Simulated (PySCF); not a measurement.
## Electronic structure of C2H4AlFO in real space

```xyz
9

C    -1.6948   -0.1545    0.6444
C    -0.7633   -0.7187   -0.1011
O     0.4754   -0.2075   -0.2694
Al    1.8909    0.6129   -0.4714
F     3.3339    0.0241    0.0609
H    -1.5071    0.7678    1.1671
H    -2.6644   -0.6029    0.7507
H    -0.9307   -1.6472   -0.6359
H     1.8736    1.9320   -1.1705
```

Geometry: GFN2-xTB.

Method: PySCF, PBE0/pcSseg-1, SCF density, gas phase, non-relativistic.

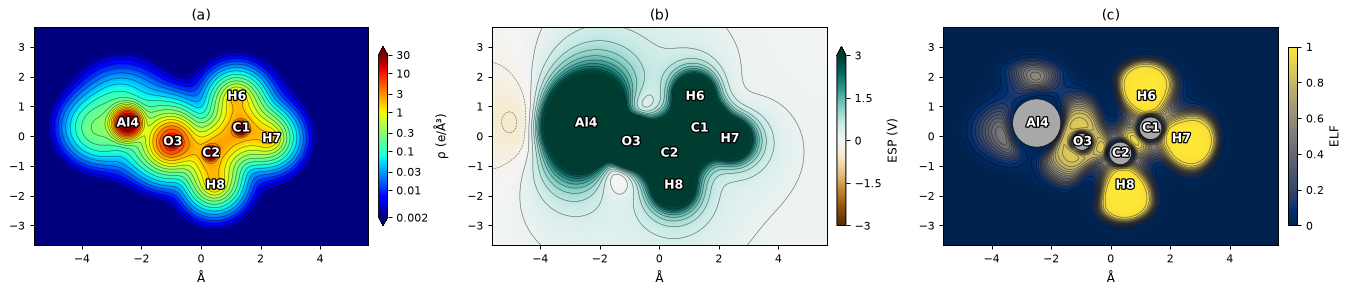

Figure 1. (a) electron density; (b) electrostatic potential; (c) electron localisation function on the plane of atoms O3, C2 and H8. Grey discs cover the atomic cores in the ELF map.

Read the bonding off the picture.

Answer.
- The section cuts through C, O, Al and H sites.
- C–C (1.32 Å): ρ at the midpoint is about 2.4 e/Å³; the ELF peaks at about 0.95 between the atoms: a multiple bond.
- C–O (1.35 Å): ρ is about 2.3 e/Å³ halfway, with its minimum of 1.9 e/Å³ about 0.5 Å from C; the ELF peaks at about 0.90 between the atoms: a shared but strongly polarised pair.
- Al–O (1.65 Å): ρ at the midpoint is about 0.87 e/Å³; the ELF peaks at about 0.80 in the valence shell of O, 0.6 Å from its nucleus, and is about 0.35 at the midpoint.
- C–H (1.07 Å): the density is about 2 e/Å³ at the midpoint; the ELF climbs to about 1 towards the hydrogen, as it does in any bond to H (an ordinary covalent bond to hydrogen).
- The ELF also peaks beside O3, away from the bonds: lone-pair regions.
- In this plane, outside the dense part of the molecule, the potential is most negative (−0.5 V) near F5, which lies off the plane.

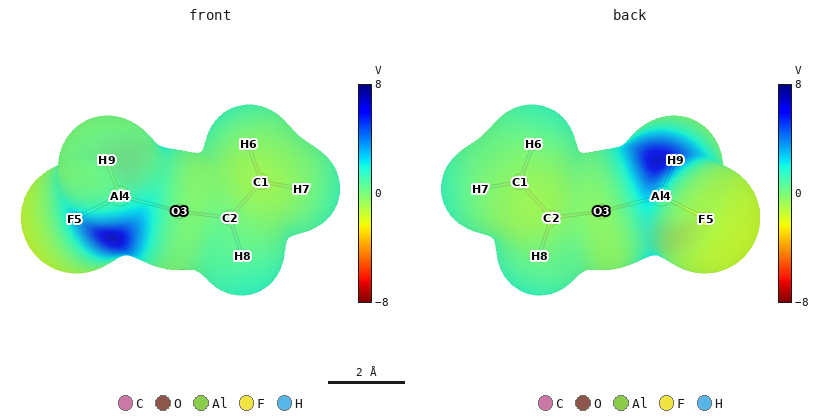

Figure 2. The molecular electrostatic potential painted on the density surface at 0.004 e/bohr³, seen from the front and from behind; red is negative and blue positive.

Where is the surface potential most negative and most positive?

Answer. The most negative region (about −1.5 V, or −35 kcal/mol for a unit charge) lies over F5, the most positive (about +6.5 V, or +150 kcal/mol for a unit charge) over Al4.

The PBE0/pcSseg-1 NMR shielding run behind this (9 atoms in its input) took 19 s of wall time on one thread of Arm Neoverse N1, with a peak memory of 0.49 GiB. The host was shared, so the time is rough.
